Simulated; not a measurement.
Input

```
crystal:
  lattice:
    - [4.0381638196, 0.0, 0.0]
    - [-2.0190819098, 3.4971524524, 0.0]
    - [0.0, 0.0, 17.55863871]
  atoms:
    - { symbol: Al, position: [0.3333333333, 0.6666666667, 0.2539284955] }
    - { symbol: As, position: [0.6666666667, 0.3333333333, 0.227808093] }
    - { symbol: Cu, position: [0.5555555556, 0.7777777778, 0.4133941606], spin: 1.0 }
basis:
  ecutwfc: 420
kpoints:
  mp_grid: { grid: [9, 9, 1] }
hamiltonian:
  xc: pbe
  pseudopotentials: { kind: paw, paw: { folder: soft_1 } }
  dispersion: d3bj
scf:
  occupations: { method: gaussian, width: 0.05 }
output:
  forces: true
  eigenvalues: true
  populations: true
  write_density: true
  write_potential: true
  elf: true
  volumetric_format: npy
magnetization:
  spin_polarized: true
efield:
  axis: 3
  dipole_correction: true
  ramp_width: 0.04
```

Command:

```sh
dft run input.yaml --threads 1 --pin off --max-ram 3072MiB --backend cpu --events-out ev --progress --plain --runs-dir out
```

A point of a scan over the structure, not its minimum; not relaxed (largest force 0.6 eV/Å); PAW files of the earlier set (soft_1); the program warned that a starting moment wasn't kept; spin-polarised, but the moments vanished.

Level of theory: DFT PBE+D3(BJ), scalar-relativistic, plane waves, PAW.

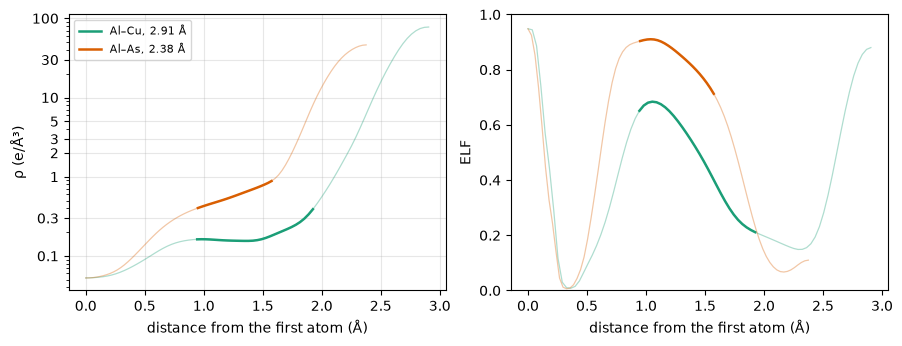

AlCuAs (slab). Valence electron density and ELF along straight lines between neighbouring atoms. Thin, pale parts lie inside the atomic spheres.

In a PAW calculation such maps are meaningful between the atoms, not at the nuclei.

**What can be read from the curves?**

Al–Cu (2.91 Å): ρ is about 0.16 e/Å³ halfway; the ELF is about 0.50 at the midpoint.
Al–As (2.38 Å): ρ is about 0.52 e/Å³ halfway; the ELF peaks at about 0.90 between the atoms.

Timing: the PBE+D3(BJ) single point behind this (3 atoms in its input) took 63 s on one thread of Intel Xeon Platinum 8259CL (Skylake/Cascade Lake), with a peak memory of 0.61 GiB. The host was shared, so the time is rough. The program was a development build.
